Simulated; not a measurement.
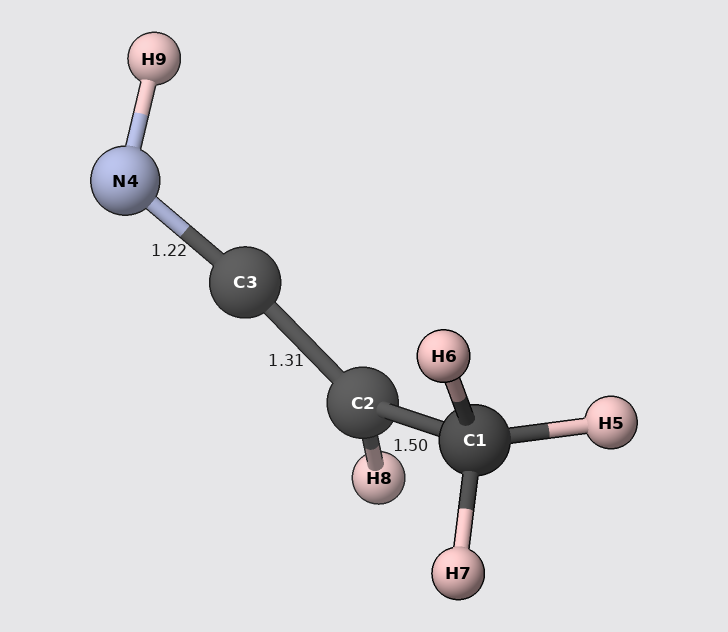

The numbers beside the sticks are distances in Å. Sticks don't show bond order. Computed geometry: PBE0-D4/def2-TZVP optimisation. No frequency run is at hand to confirm it as a minimum.

Assign a bond order to each marked bond.

Answer. C1–C2 single; C2–C3 double; C3–N4 double.

Write the SMILES.

Answer. CC=C=N

Timing: the PBE0-D4/def2-TZVP relaxation behind this (9 atoms in its input) took 37 s on 2 threads of Arm Neoverse V1. The host was shared, and the program was a development build.
